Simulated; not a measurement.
```csv
atom,x (Å),y (Å),z (Å)
Si,-0.6750,-0.1434,-0.0023
N,1.2190,-0.0137,-0.3650
O,-1.2700,-1.0569,-1.0711
H,1.3495,0.3581,-1.3009
O,-0.9353,1.4817,0.0341
O,-0.4976,-0.5989,1.5697
H,1.6245,-0.9442,-0.3331
H,1.7033,0.5829,0.3002
H,-1.5952,1.7694,-0.5993
H,-0.9230,-1.4351,1.7677
```

The product side of a reaction path; geometry: PBE0-D4/def2-TZVP.

Method: RKS PBE0-D4/def2-TZVPP.

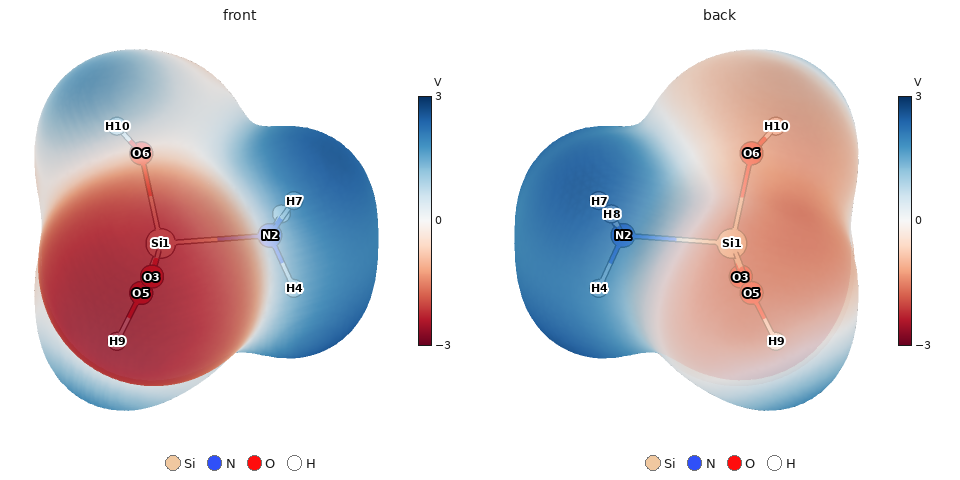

H5NO3Si. The molecular electrostatic potential painted on the density surface at 0.001 e/bohr³, seen from the front and from behind; the colour scale runs from red (negative) to blue (positive).

Which sites attract a positive test charge, and which a negative one?

A positive charge is drawn to the negative regions and a negative charge to the positive ones. The most negative region (about −2.7 V) lies over O3, the most positive (about +2.5 V) over H4, H7 and H8. O3 is a likely acceptor of a hydrogen bond.

Cost: the PBE0-D4/def2-TZVPP run behind this (10 atoms in its input) needed 2.2 s on 4 threads of Arm Neoverse V2. Command: `dft run in.yaml --threads 4 --pin off --events-out ev --progress --plain --max-ram 9574MiB`. The host was shared, and the program was a development build.
